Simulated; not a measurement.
# A ladder of methods for CH3Al (SMILES C[Al])

The species is CH3Al (5 atoms), meant as a singlet with charge 0. SMILES: `C[Al]`. The shape was relaxed beforehand at wB97X-V/def2-SVP.

Each level gives the adiabatic electron affinity (to the doublet anion, shapes relaxed at wB97X-V/def2-SVP, no zero-point term) (eV). The values are calculated.

The electron affinity is E(neutral) − E(anion): positive where the electron is bound.

| level | kind | program | value (eV) | less CCSD(T)/def2-TZVPP | CPU time (all runs) |
| --- | --- | --- | --- | --- | --- |
| HF/def2-TZVPP | Hartree–Fock | unnamed code | -0.72 | -0.32 | 5.1 s |
| SVWN5/def2-TZVPP | LDA | unnamed code | -0.30 | +0.10 | 2.6 s |
| BLYP/def2-TZVPP | GGA | unnamed code | -0.49 | -0.09 | 5.2 s |
| PBE/def2-TZVPP | GGA | unnamed code | -0.26 | +0.14 | 4.8 s |
| r2SCAN/def2-TZVPP | meta-GGA | unnamed code | -0.17 | +0.23 | 9.8 s |
| PBE0-D4/def2-TZVPP | global hybrid | unnamed code | -0.23 | +0.17 | 6 s |
| CAM-B3LYP/def2-TZVPP | range-separated hybrid | unnamed code | -0.38 | +0.02 | 5.4 s |
| RPA@PBE/def2-TZVPP | RPA | unnamed code | -0.12 | +0.28 | 6.9 s |
| MP2/def2-TZVPP | perturbation theory | unnamed code | -0.57 | -0.17 | 4.5 s |
| CCSD(T)/def2-TZVPP | coupled cluster or CI | unnamed code | -0.40 | 0.00 | 13 s |

Differences are taken from CCSD(T)/def2-TZVPP for orientation; it has basis-set and higher-order errors of its own. Its T1 diagnostic reaches 0.050, a sign that one reference may not serve. The values span -0.72 to -0.12 eV. Spin contamination of the reference (⟨S²⟩ at least 0.1 too high) touches HF/def2-TZVPP, MP2/def2-TZVPP, CCSD(T)/def2-TZVPP. Negative values mean that the anion is unbound at that level; they are set by how diffuse the basis is and aren't properties of the molecule. Times are those of the runs behind each value, whatever else they computed, on shared processors: orders of magnitude only.

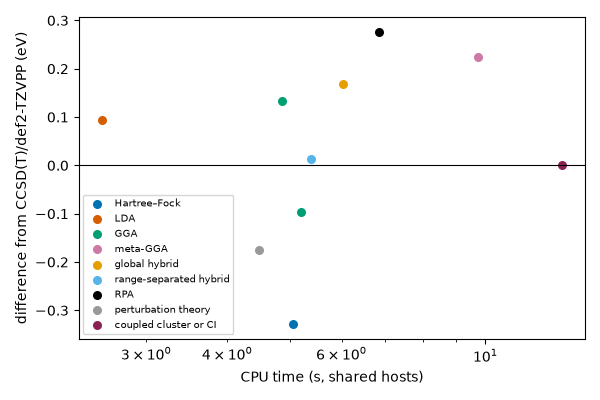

Difference from CCSD(T)/def2-TZVPP against processor time, one point a level.

Hardware for the timed runs behind this: one thread of AMD EPYC 9R45 (Zen 5). The hosts were shared with other jobs. The program was a development build.
